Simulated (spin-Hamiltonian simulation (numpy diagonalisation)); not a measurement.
# Mn⁴⁺: spin levels against field

Levels of a spin Hamiltonian for Mn⁴⁺ with the field along x. Spin S = 3/2; g = 1.9913, 1.9949 and 1.9936 along x, y and z; D = 2020 MHz; E = 128 MHz.

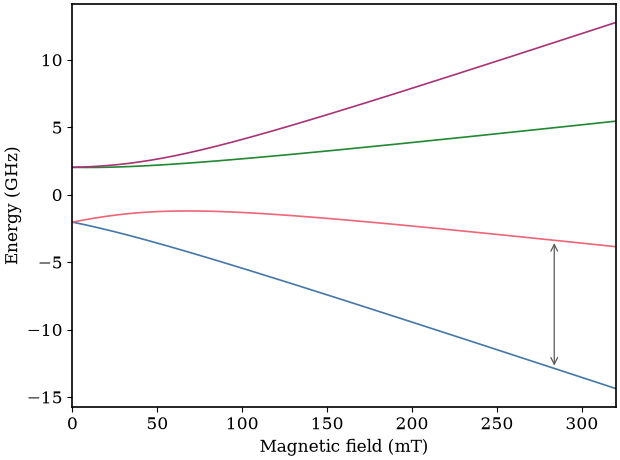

The diagram has 4 levels: 2S + 1 = 4 for the electron spin; the nucleus is left out. At zero field they fall into two groups, 4060 MHz apart. The splitting is the zero-field splitting of the electron spin. The arrow marks the allowed transition at 9.5 GHz, at 283.7 mT. Levels 2 and 3, counted from below, come closest at 46.5 mT, where 3440 MHz still part them.

Values given without a source come from calculations.
